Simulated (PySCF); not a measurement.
System: Ge3H9O3Ti (SMILES [GeH3][O][Ti]([O][GeH3])[O][GeH3]) (charge −1).

```xyz
16

Ti   -0.9517   -0.9035    0.7049
O     0.4333   -1.7638    1.4131
Ge    1.8504   -0.7514    1.2935
O    -1.6235    0.5185    1.5343
Ge   -1.1758    1.9545    0.6488
O    -1.5976   -1.4040   -0.8737
Ge   -0.4426   -0.9824   -2.1132
H     2.2375   -0.3521   -0.1011
H     1.7557    0.4914    2.1208
H     3.0107   -1.5283    1.8324
H    -1.6891    3.1371    1.4087
H     0.3004    2.1780    0.4905
H    -1.8009    2.0240   -0.7086
H    -1.0379   -1.3569   -3.4342
H    -0.1117    0.4784   -2.2112
H     0.8429   -1.7396   -2.0048
```

Geometry: GFN1-xTB.

These are results of PySCF 2.14.0, PBE0/pcSseg-1, SCF density, gas phase, non-relativistic, not measurements.

Question: What can the converged electron density and electron localisation function tell about the bonding?

Answer: Ti–O (1.78 Å): the density is about 1.1 e/Å³ at the midpoint; the ELF peaks at about 0.85 in the valence shell of O, 0.5 Å from its nucleus, and is about 0.25 at the midpoint.

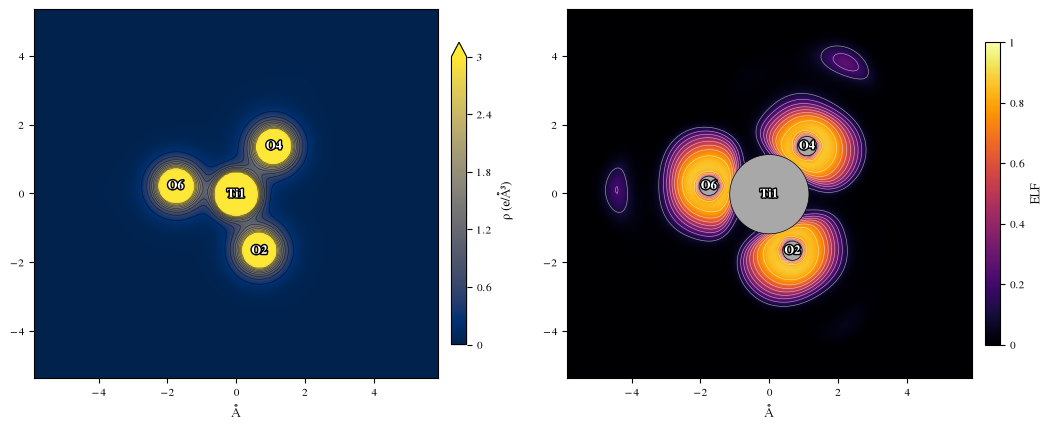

Computed electron density and electron localisation function on the plane of atoms O4, Ti1 and O6, in this order. Grey discs cover the atomic cores in the ELF map. 

Time and hardware: the PBE0/pcSseg-1 NMR shielding run behind this (16 atoms in its input) took 2.3 min of wall time on one thread of Arm Neoverse V1, with a peak memory of 1.6 GiB. The host was shared, so the time is rough.
